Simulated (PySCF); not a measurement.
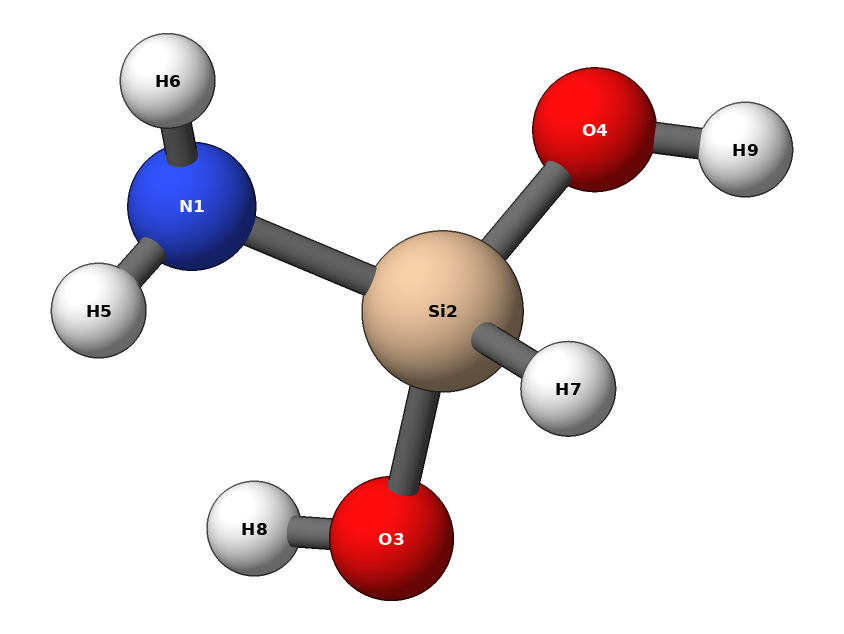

The questions are on isotropic NMR shieldings of the H atoms. Geometry: a frame of a GFN2-xTB molecular-dynamics simulation, not a minimum. Level of theory: GIAO PBE0/pcSseg-1 NMR shielding, non-relativistic, gas phase (PySCF 2.14.0).

List the isotropic NMR shieldings of the H atoms.

```json
{"atom": "H5", "σ (ppm)": "33.48"}
{"atom": "H6", "σ (ppm)": "31.56"}
{"atom": "H7", "σ (ppm)": "26.56"}
{"atom": "H8", "σ (ppm)": "29.54"}
{"atom": "H9", "σ (ppm)": "29.27"}
```

The PBE0/pcSseg-1 NMR shielding run behind this (9 atoms in its input) took 20 s of wall time on one thread (processor not recorded).
